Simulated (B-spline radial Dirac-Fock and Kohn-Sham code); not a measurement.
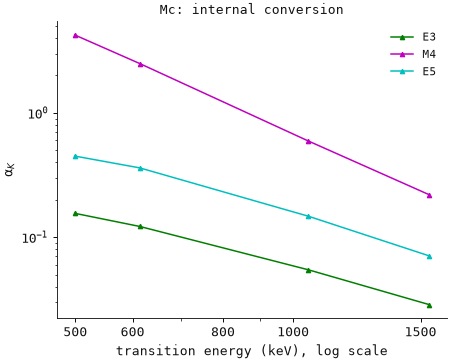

K-shell internal conversion coefficients against transition energy, at the marked points and joined by straight lines (also across edges). The figure is for moscovium (Z = 115). Method: a Dirac–Hartree–Slater potential of the neutral atom, no hole, surface-current nucleus (computed with a radial B-spline solver).

Question: How do the multipoles rank at 614 keV?

Answer: M4 (2.49), E5 (0.361), E3 (0.122).
